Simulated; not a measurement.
## The stack of 2H-WSSe under blue phosphorene, upper layer turned by 180° between two gates

Aim: screening and gap of the neutral stack of 2H-WSSe under blue phosphorene, upper layer turned by 180° between oppositely charged gates.

Main program and level: unnamed code; plane-wave DFT, PBE-D3(BJ), built-in PAW.

## 1. Set-up

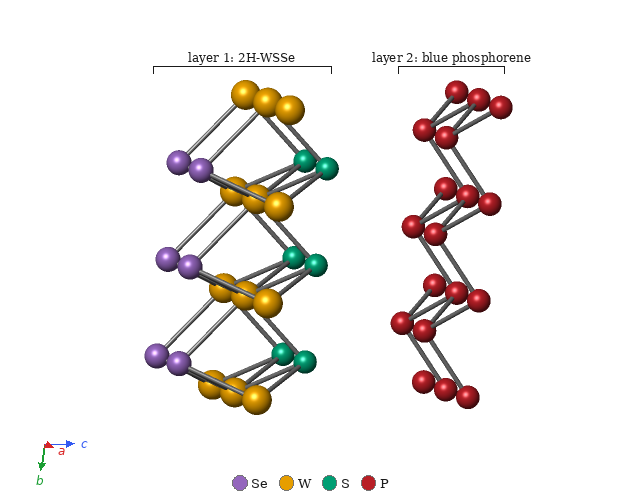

Start, viewed from the side, with the c axis across the page; selenium purple, tungsten orange, sulfur teal, phosphorus red. 2×3×1 cells are drawn. Bonds to atoms that aren't drawn are left out. Some periodic images of atoms are drawn too.

The cell holds 5 atoms: 1 Se, 1 W, 1 S and 2 P. Its edges and angles: a = 3.265 Å, b = 3.265 Å, c = 25.945 Å, α = 90.0°, β = 90.0°, γ = 120.0°. Regions: layer 1: 2H-WSSe, 3 atoms (1 Se, 1 W and 1 S); layer 2: blue phosphorene, 2 atoms (2 P). Vacuum lies along c.

## 2. Relaxation

The starting cell is a guess, so the in-plane lattice and the atoms are relaxed first, with the slab cut off from its images along the normal. The program lengthens the vector along the normal by itself, so c and the volume that it reports differ from the typed ones.

input.yaml reads:

```yaml
crystal:
  lattice:
    - [3.265, 0.0, 0.0]
    - [-1.6325, 2.8275729434, 0.0]
    - [0.0, 0.0, 25.9448128084]
  atoms:
    - { symbol: Se, position: [0.3333333333, 0.6666666667, 0.3468901497] }
    - { symbol: W, position: [0.0, 0.0, 0.4205356969] }
    - { symbol: S, position: [0.3333333333, 0.6666666667, 0.4858317114] }
    - { symbol: P, position: [0.6666666667, 0.3333333333, 0.6053160963] }
    - { symbol: P, position: [0.0, 0.0, 0.6531098503] }
  periodic: [true, true, false]
kpoints:
  mp_grid: { grid: [12, 12, 1] }
hamiltonian:
  xc: pbe
  dispersion: d3bj
scf:
  occupations: { method: fermi_dirac, width: 0.05 }
  convergence: { dr2_threshold: 1.0e-09 }
relax:
  f_tol: 0.004
  max_steps: 90
  cell: {}
output:
  write_potential: true
  write_density: true
  volumetric_format: npy
```

On the command line:

```
dft run input.yaml --threads 4 --pin off --max-ram 6144MiB --backend cpu --events-out ev --progress --plain --runs-dir out
```

Numbers of over 12 decimals in the logs are rounded to 6 here.

Log:

```text
Warning: crystal.periodic: the lattice vector that does not repeat stood 0.000° off the slab's normal, 25.945 Å along it as the deck builds it. The run solves the slab on a vector along the normal, 39.690 Å long, with every atom where it was (on the deck's vector they left 18.00 Å outside them, and the widest stretch free of ions among them is 3.10 Å). A fractional position that the run reports is one of the run's ce [...]
Warning: relax.cell: scf.convergence.dr2_threshold = 1e-9 eV is looser than the 1.55271639804e-10 eV advised for a relaxation that steers and ends on the stress (1e-10 eV for each atom of the cell: 5, times the square of relax.cell.stress_2d_tol = 0.05 N/m over 17.9 Å (the atoms' height at the walk's start and 5 Å past either face), 2.786e-2 GPa, over a crystal's default 0.05). What an SCF threshold leaves in a stress goes as its square root, and in the free energy as the threshold itself, and one threshold admits the most on a small cell: [figures from the program's tests cut] Set scf.convergence.dr2_threshold to 1.55271639804e-10 eV or tighter. [rest of the remark cut]
crystal.periodic: the lattice vector that does not repeat stood 0.000° off the slab's normal, 25.945 Å along it as the deck builds it. The run solves the slab on a vector along the normal, 39.690 Å long, with every atom where it was (on the deck's vector they left 18.00 Å outside them, and the widest stretch free of ions among them is 3.10 Å). A fractional position that the run reports is one of the run's cell, which [...]
Engine: dft, aarch64-unknown-linux-gnu
Pseudopotentials: kind: paw
Pseudopotential: Se, paw, valence charge 16, recommended cutoff 420 eV (normal), Se.paw
Pseudopotential: W, paw, valence charge 14, recommended cutoff 420 eV (normal), W.paw
Pseudopotential: S, paw, valence charge 6, recommended cutoff 420 eV (normal), S.paw
Pseudopotential: P, paw, valence charge 5, recommended cutoff 420 eV (normal), P.paw
Functional definition: PBE
  parameter kappa = 0.804
  parameter beta = 0.066725
  exchange = pbe_x(kappa = kappa, mu = beta*pi^2/3)
  correlation = pbe_c(beta = beta)
Crystal: 5 atoms, lattice volume = 366.416 Å³
Basis set: ecut = 420 eV, 7297 PW (Γ), exchange–correlation on 48×48×540 points (8 copies of the dense FFT grid, shifted against one another)
Bands: 28, of which v1, the nominal top of the filled ones, is band 23 counted from 1 (22 counted from 0)
Symmetry: 6 space group operations
Space group: P3m1 (ITA 156), of the structure as read, at distance tolerance 7.2e-5 Å
k-points: 19 of 144 (time reversal used)
Non-local potential: Se, projectors of the file, l = 0: 2, l = 1: 2, l = 2: 3, l = 3: 1
Non-local potential: W, projectors of the file, l = 0: 3, l = 1: 2, l = 2: 2, l = 3: 1
Non-local potential: S, projectors of the file, l = 0: 2, l = 1: 2, l = 2: 2
Non-local potential: P, projectors of the file, l = 0: 2, l = 1: 2, l = 2: 2
PAW form: soft (Blöchl's): semilocal exchange-correlation on the pseudo side does not see the compensation charge
PAW one-centre angular grid: Se, 590 points (default); XC on 64 Gauss nodes
PAW one-centre angular grid: W, 590 points (default); XC on 64 Gauss nodes
PAW one-centre angular grid: S, 110 points (default); XC on 64 Gauss nodes
PAW one-centre angular grid: P, 110 points (default); XC on 64 Gauss nodes
Initial density: superposition of atomic densities (neutral atoms: chi_scale 0, normalization atom), corrected by the library's trained network
Initial wavefunctions: pseudopotential atomic-orbital guess
Functional: x = pbe(κ = 0.804, μ = 0.219515), c = pbe(β = 0.066725)
SCF iter   1: F=—  HF=-18270.394124 eV  |F-HF|=—  |Δ(HF+E_count)|=         —  Δρ=3.05e-3  dr2=3.36e-1  ethr=1.77e-3  ⟨swp⟩=13.6  Hψ=3860  notcnv=0
preconditioner: auto → Resta (q_TF=auto, 1.931 Å⁻¹)  ε∞=2.7  [insulator: Δε(μ)=1.126 eV  Ē_g=7.851 eV  σ=0.050 eV  W_gap=1.00  n_scr=24 (ndim 8)  ℏωp=10.3 eV  f_vac=0.701  D(μ)=0.00/eV (n_scr^D=0)  ε∞_Penn≈2.7  vacuum switching on, ρ_ref=4.5e-3 e/Å³]
SCF iter   2: F=—  HF=-18270.457059 eV  |F-HF|=—  |Δ(HF+E_count)|=   6.29e-2  Δρ=4.98e-3  dr2=1.16e0  ethr=7.30e-4  ⟨swp⟩=3.9  Hψ=1020  notcnv=0  defer=4  recentre
SCF iter   3: F=—  HF=-18270.375744 eV  |F-HF|=—  |Δ(HF+E_count)|=   8.13e-2  Δρ=1.42e-3  dr2=1.02e-2  ethr=7.30e-4  ⟨swp⟩=3.4  Hψ=1099  notcnv=0  defer=3
SCF iter   4: F=—  HF=-18270.379693 eV  |F-HF|=—  |Δ(HF+E_count)|=   3.95e-3  Δρ=8.23e-4  dr2=1.05e-2  ethr=2.22e-5  ⟨swp⟩=3.6  Hψ=1251  notcnv=0  defer=3
SCF iter   5: F=—  HF=-18270.378791 eV  |F-HF|=—  |Δ(HF+E_count)|=   9.02e-4  Δρ=2.25e-4  dr2=1.07e-3  ethr=2.22e-5  ⟨swp⟩=2.2  Hψ=658  notcnv=0  defer=3
SCF iter   6: F=—  HF=-18270.378725 eV  |F-HF|=—  |Δ(HF+E_count)|=   6.54e-5  Δρ=1.14e-4  dr2=1.14e-4  ethr=2.33e-6  ⟨swp⟩=3.0  Hψ=874  notcnv=0  defer=3
SCF iter   7: F=—  HF=-18270.378739 eV  |F-HF|=—  |Δ(HF+E_count)|=   1.40e-5  Δρ=7.52e-5  dr2=1.92e-4  ethr=2.48e-7  ⟨swp⟩=3.0  Hψ=1155  notcnv=0  defer=3
SCF iter   8: F=—  HF=-18270.378717 eV  |F-HF|=—  |Δ(HF+E_count)|=   2.22e-5  Δρ=2.47e-5  dr2=1.61e-5  ethr=2.48e-7  ⟨swp⟩=2.7  Hψ=784  notcnv=0  defer=3
SCF iter   9: F=—  HF=-18270.378706 eV  |F-HF|=—  |Δ(HF+E_count)|=   1.14e-5  Δρ=7.78e-6  dr2=1.25e-6  ethr=3.50e-8  ⟨swp⟩=2.5  Hψ=978  notcnv=0  defer=3
SCF iter  10: F=—  HF=-18270.378620 eV  |F-HF|=—  |Δ(HF+E_count)|=   8.59e-5  Δρ=2.53e-6  dr2=3.96e-8  ethr=2.72e-9  ⟨swp⟩=2.9  Hψ=1091  notcnv=0  defer=3
SCF iter  11: F=—  HF=-18270.378620 eV  |F-HF|=—  |Δ(HF+E_count)|=   1.81e-8  Δρ=9.22e-7  dr2=1.34e-8  ethr=8.62e-11  ⟨swp⟩=3.3  Hψ=1176  notcnv=0  defer=3
SCF iter  12: F=—  HF=-18270.378620 eV  |F-HF|=—  |Δ(HF+E_count)|=   1.19e-9  Δρ=3.15e-7  dr2=5.14e-10  ethr=2.17e-12  ⟨swp⟩=11.7  Hψ=4940  notcnv=0
SCF iter  13: F=-18270.378620 eV  HF=-18270.378620 eV  |F-HF|=1.49e-10  |Δ(HF+E_count)|=  2.36e-10  Δρ=1.00e-7  dr2=1.44e-10  ethr=1.12e-12  ⟨swp⟩=10.1  Hψ=3532  notcnv=0
SCF 1 converged in 13 iterations: F = -18270.378620 eV  dr2 = 1.44e-10
  greatest PAW one-centre occupation: 1.000 electrons in one spin orbital (limit 2), on the Se atom at site 0 (counted from 0), in its partial waves of l = 2
relax step   1: F+E_penalty+E_count = -18270.37861980 eV  Δ(F+E_penalty+E_count) = +0.000e0 eV  max|allowed force component| = 2.741e0 eV/Å  Δτ_max = 0.0000 Å  P = -7.427 N/m  Ω = 366.416 Å³  fix = [c, alpha, beta]  reactions: c -0.000 N/m  (13 SCF iters, accepted)
Crystal: 5 atoms, lattice volume = 362.865 Å³
Basis set: ecut = 420 eV, 7201 PW (Γ), exchange–correlation on 48×48×540 points (8 copies of the dense FFT grid, shifted against one another)
[...]
SCF iter   9: F=—  HF=-18270.941379 eV  |F-HF|=—  |Δ(HF+E_count)|=   3.85e-5  Δρ=2.05e-5  dr2=1.63e-6  ethr=2.67e-8  ⟨swp⟩=2.9  Hψ=1122  notcnv=0  defer=1
SCF iter  10: F=—  HF=-18270.941288 eV  |F-HF|=—  |Δ(HF+E_count)|=   9.13e-5  Δρ=3.31e-6  dr2=3.01e-8  ethr=3.55e-9  ⟨swp⟩=3.5  Hψ=1238  notcnv=0  defer=1
SCF iter  11: F=—  HF=-18270.941288 eV  |F-HF|=—  |Δ(HF+E_count)|=   3.92e-8  Δρ=7.75e-7  dr2=3.33e-9  ethr=6.54e-11  ⟨swp⟩=3.7  Hψ=1211  notcnv=0  defer=1
SCF iter  12: F=—  HF=-18270.941288 eV  |F-HF|=—  |Δ(HF+E_count)|=   3.90e-9  Δρ=3.52e-7  dr2=4.64e-9  ethr=2.17e-12  ⟨swp⟩=13.6  Hψ=4568  notcnv=0
SCF iter  13: F=-18270.941288 eV  HF=-18270.941288 eV  |F-HF|=3.53e-10  |Δ(HF+E_count)|=  3.64e-12  Δρ=1.06e-7  dr2=6.00e-11  ethr=2.17e-12  ⟨swp⟩=9.6  Hψ=3784  notcnv=0
SCF 3 converged in 13 iterations: F = -18270.941288 eV  dr2 = 6.00e-11
relax step   3: F+E_penalty+E_count = -18270.94128816 eV  Δ(F+E_penalty+E_count) = -2.024e-2 eV  max|allowed force component| = 2.328e-1 eV/Å  Δτ_max = 0.1925 Å  P = +0.391 N/m  Ω = 358.299 Å³  energy of the carried Pulay correction = +3.061e-4 eV  fix = [c, alpha, beta]  reactions: c +0.000 N/m  (13 SCF iters, accepted)
[...]
relax step   4: F+E_penalty+E_count = -18270.94425173 eV  Δ(F+E_penalty+E_count) = -2.964e-3 eV  max|allowed force component| = 6.074e-2 eV/Å  Δτ_max = 0.0767 Å  P = -0.158 N/m  Ω = 359.974 Å³  energy of the carried Pulay correction = +2.423e-4 eV  fix = [c, alpha, beta]  reactions: c -0.000 N/m  (11 SCF iters, accepted)
[...]
relax step   5: F+E_penalty+E_count = -18270.94459151 eV  Δ(F+E_penalty+E_count) = -3.398e-4 eV  max|allowed force component| = 2.197e-2 eV/Å  Δτ_max = 0.0198 Å  P = -0.041 N/m  Ω = 359.794 Å³  energy of the carried Pulay correction = +2.492e-4 eV  fix = [c, alpha, beta]  reactions: c -0.000 N/m  (10 SCF iters, accepted)
[...]
relax step   6: F+E_penalty+E_count = -18270.94461644 eV  Δ(F+E_penalty+E_count) = -2.493e-5 eV  max|allowed force component| = 8.407e-3 eV/Å  Δτ_max = 0.0045 Å  P = -0.016 N/m  Ω = 359.733 Å³  energy of the carried Pulay correction = +2.515e-4 eV  fix = [c, alpha, beta]  reactions: c -0.000 N/m  (9 SCF iters, accepted)
[...]
relax step   7: F+E_penalty+E_count = -18270.94461914 eV  Δ(F+E_penalty+E_count) = -2.700e-6 eV  max|allowed force component| = 2.250e-4 eV/Å  Δτ_max = 0.0003 Å  P = -0.005 N/m  Ω = 359.721 Å³  energy of the carried Pulay correction = +2.519e-4 eV  fix = [c, alpha, beta]  reactions: c -0.000 N/m  (6 SCF iters, accepted)
Initial wavefunctions: pseudopotential atomic-orbital guess (no wavefunctions were taken with the density)
iter 1 solved again at ethr=1.26e-7 eV; its pass at ethr=3.10e-3 eV (dr2=5.79e-5 eV) is discarded
SCF iter   1: F=—  HF=-18270.944462 eV  |F-HF|=—  |Δ(HF+E_count)|=         —  Δρ=1.28e-5  dr2=8.27e-8  ethr=1.26e-7  ⟨swp⟩=6.9  Hψ=6948  notcnv=0
preconditioner: auto → Resta (q_TF=auto, 1.937 Å⁻¹)  ε∞=2.5  [insulator: Δε(μ)=1.078 eV  Ē_g=8.390 eV  σ=0.050 eV  W_gap=1.00  n_scr=24 (ndim 8)  ℏωp=10.4 eV  f_vac=0.711  D(μ)=0.00/eV (n_scr^D=0)  ε∞_Penn≈2.5  vacuum switching on, ρ_ref=5.1e-3 e/Å³]
SCF iter   2: F=—  HF=-18270.944355 eV  |F-HF|=—  |Δ(HF+E_count)|=   1.07e-4  Δρ=6.56e-6  dr2=2.49e-8  ethr=1.80e-10  ⟨swp⟩=4.4  Hψ=1558  notcnv=0
SCF iter   3: F=—  HF=-18270.944355 eV  |F-HF|=—  |Δ(HF+E_count)|=   3.43e-8  Δρ=1.70e-6  dr2=5.51e-8  ethr=5.41e-11  ⟨swp⟩=2.9  Hψ=1136  notcnv=0
SCF iter   4: F=—  HF=-18270.944355 eV  |F-HF|=—  |Δ(HF+E_count)|=   3.62e-9  Δρ=7.16e-7  dr2=3.01e-9  ethr=5.41e-11  ⟨swp⟩=2.7  Hψ=799  notcnv=0
SCF iter   5: F=-18270.944355 eV  HF=-18270.944355 eV  |F-HF|=1.31e-10  |Δ(HF+E_count)|=  2.91e-10  Δρ=3.26e-7  dr2=4.59e-10  ethr=2.17e-12  ⟨swp⟩=17.1  Hψ=5072  notcnv=0
SCF 8 converged in 5 iterations: F = -18270.944355 eV  dr2 = 4.59e-10
relax step   8: F+E_penalty+E_count = -18270.94435504 eV  Δ(F+E_penalty+E_count) = +2.641e-4 eV  max|allowed force component| = 1.646e-4 eV/Å  Δτ_max = 0.0000 Å  P = -0.005 N/m  Ω = 359.721 Å³  fix = [c, alpha, beta]  reactions: c -0.000 N/m  stress off target by 5.36e-3 N/m on what of the cell is left free  SCF on the basis re-selected at this cell (its energy is not comparable with the rows above)  (5 SCF iters)
basis re-selected at this cell: Δ(F+E_penalty+E_count) = +2.641e-4 eV, ΔP = -0.000 N/m vs the last step (what re-selecting the basis moved, of the pressure what is left beyond the Pulay correction that the steps carried, after the strain that the cell walked since its last selection, with what the two solves' SCF thresholds leave and, on support functions, any second-order correction that the steps lacked; it is no m [...]
WARN: The output density's exchange-correlation potential varies sharply where the density is thin. Do not read a vacuum level from v_tot or v_xc, or from such a field of the output density. On a cell that repeats whose density bears no net charge and no dipole along the vacuum's axis use v_es (v_loc + v_h of the components); under efield.dipole_correction with no amplitude use v_es + v_field, which holds any externa [...]
SCF converged after 5 iterations
Free energy (F): -18270.944355 eV
Harris-Foulkes:  -18270.944355 eV  (|F-HF|=1.31e-10)
Internal energy: -18270.944354 eV  (E = F + TS)
E sigma→0 (E₀):  -18270.944354 eV
Entropy (-TS):   -0.000001 eV (-0.000 meV/atom)
Fermi energy:    -4.447055 eV
--- Per-component energies (eV) ---
  E_band       = -1252.972439
  E_kinetic    = 817.617908
  E_local      = -151728.006641  (includes V_loc(G=0)·N_el)
  E_nonlocal   = -498.183649
  E_hartree    = 75314.305083
  E_xc         = -591.629090
  E_vxc        = -546.473850  (∫ρ·V_xc dr)
  E_paw        = -12212.995723  (= ΣΔE_a)
  E_vpaw       = 73.465701  (= ΣTr[D̂ρ^β])
  E_aug_tail   = -0.000664  (compensation charges beyond the density's cutoff)
  E_ewald      = 70629.636079
  E_disp       = -1.687657  (pairwise vdW)
  E_smearing   = -0.000001  (= −TS)
  E_closure    = -0.000000  (closes the sum)
  Σ components = -18270.944355   (vs F -18270.944355, Δ=0.00e0)
--- Forces (eV/Å), atoms counted from 1 ---
  atom   1  Se    -0.00000000    -0.00000000     0.00015207
  atom   2  W      0.00000000     0.00000000    -0.00006580
  atom   3  S      0.00000000     0.00000000    -0.00016419
  atom   4  P     -0.00000000    -0.00000000     0.00008299
  atom   5  P      0.00000000     0.00000000    -0.00000294
  max |Σ_I F_I| component: 2.12e-6 eV/Å
--- 2D stress c σ (N/m, compression-positive) ---
       -0.005356       0.000000      -0.000000
        0.000000      -0.005356       0.000000
       -0.000000       0.000000      -0.000000
  P = ½ c Tr σ = -0.0054 N/m
--- Band table (eV; the first three rows and the last of 19) ---
  k-point 0: bands = [... 19 lower, -6.3696, -5.8278, -5.8278, -4.9522, -2.4807, -2.4807, -2.2112, -2.2112, ... 1 higher]
  k-point 1: bands = [... 19 lower, -6.7103, -6.3067, -6.0913, -5.0393, -2.6361, -2.5293, -2.4201, -2.1969, ... 1 higher]
  k-point 2: bands = [... 19 lower, -6.9134, -6.6549, -6.2228, -5.3586, -3.1511, -2.7782, -2.6541, -2.4919, ... 1 higher]
  k-point 18: bands = [... 19 lower, -7.8162, -7.6556, -7.5922, -5.3900, -3.7364, -3.6469, -2.3464, -1.5776, ... 1 higher]
  the weakly bound empty levels are not read free of the cell's end (no_gap_told)
--- Relaxed structure (7 steps of the walk, 7 accepted, 1 SCFs on fresh bases) ---
  F+E_penalty+E_count = -18270.94435504 eV   max|allowed force component| = 1.646e-4 eV/Å   (the final SCF, on the basis selected at the relaxed cell)
  cell:  # Å, volume = 359.7213 Å³
    - [3.235037, 0.0, 0]
    - [-1.617518, 2.801624, 0]
    - [0, 0, 39.689626]
  atoms:
    - { symbol: Se, position: [0.333333, 0.666667, 0.233795] }
    - { symbol: W, position: [-1.1571928364012227e-17, -3.330669073907782e-17, 0.276974] }
    - { symbol: S, position: [0.333333, 0.666667, 0.315642] }
    - { symbol: P, position: [0.666667, 0.333333, 0.392026] }
    - { symbol: P, position: [-2.026163292844652e-17, -3.330669073907781e-17, 0.423430] }
```

Run time: 48 s. Hardware: 4 threads of Arm Neoverse V2, shared host; peak memory 0.75 GiB.

Relaxation path:

```csv
step,energy less that of the first step (eV),largest force component (eV/Å),volume (Å³)
1,0.0000,2.7414,366.42
2,-0.5424,0.8701,362.87
3,-0.5627,0.2328,358.30
4,-0.5656,0.0607,359.97
5,-0.5660,0.0220,359.79
6,-0.5660,0.0084,359.73
7,-0.5660,0.0002,359.72
8*,-0.5657,0.0002,359.72
```

Relaxation steps marked * repeat the geometry before them on a plane-wave basis chosen anew for their cell, so energy and pressure can jump there.

Forces are held to the 6 operations that the run works with; a distortion that breaks them can't arise in this run.

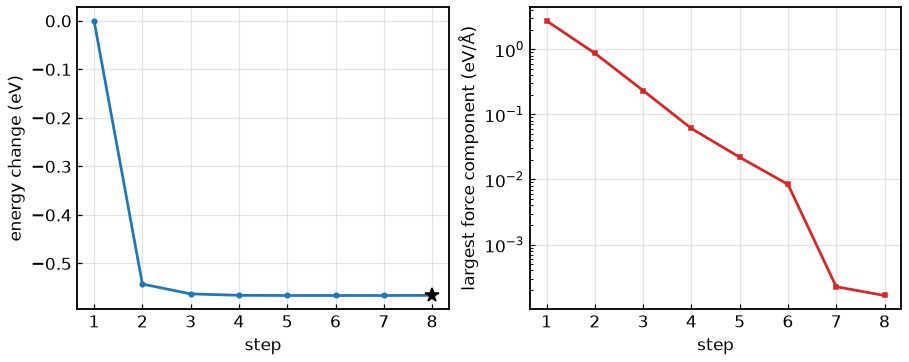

Energy and largest force along the relaxation. Stars mark steps on a basis chosen anew.

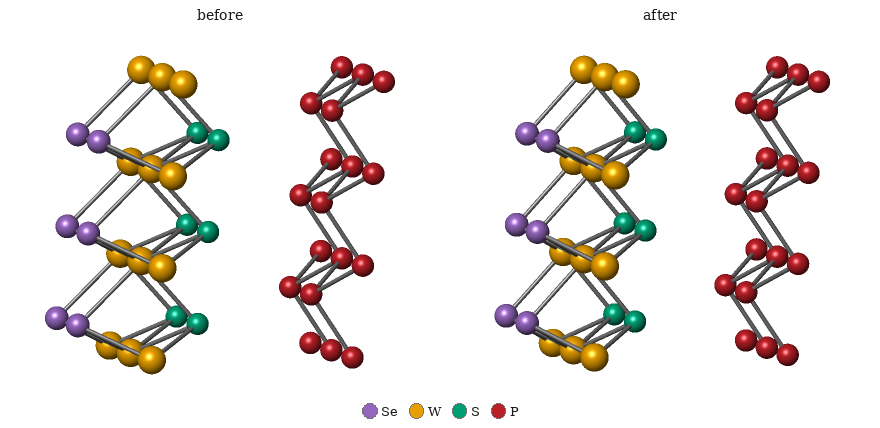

Before and after, at one scale. Bonds to atoms that aren't drawn are left out.

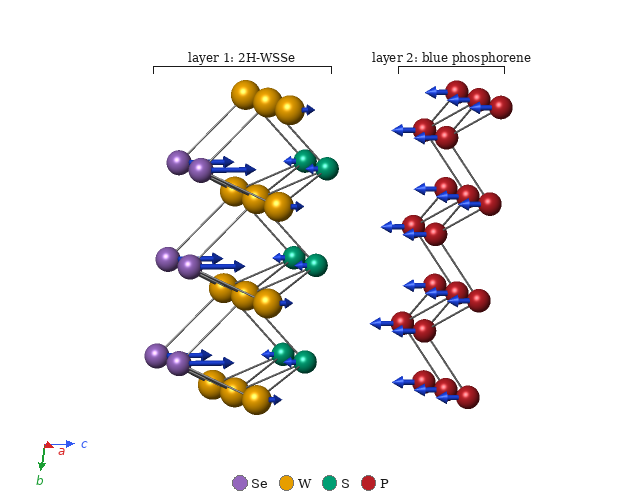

Displacements in the relaxation, exaggerated, measured against the changing cell; the longest in the cell stands for 0.28 Å. Bonds to atoms that aren't drawn are left out. 2×3×1 cells are drawn. Some periodic images of atoms are drawn too.

```csv
cell as run,before,after,change
a (Å),3.265,3.235,-0.9 %
b (Å),3.265,3.235,-0.9 %
```

The atoms that moved most (Å, along periodic axes as changes of fractional coordinates times the final cell, across vacuum about the mean position):

```csv
atom,dx,dy,dz,length
Se1,0.000,0.000,0.279,0.279
P4,0.000,0.000,-0.145,0.145
P5,0.000,0.000,-0.139,0.139
W2,0.000,0.000,0.082,0.082
S3,0.000,0.000,-0.077,0.077
```

The lattice constant a goes from 3.265 to 3.235 Å.

(Part 1 of 3 ends here.)

[Logs are printed without paths, hosts, clocks, repeated set-up lines and the standing remarks that a program may print on its own settings, such as how far it seeks lower states.]

[Hosts, paths, dates, database ids (printed as entryN), source tags and the programs' standing remarks are cut or masked in the printed files.]

[Maps of the electrostatic potential energy from the program leave out the sawtooth potential of an applied field or a dipole correction, so their vacuum need not be flat; planar profiles and work functions include it.]
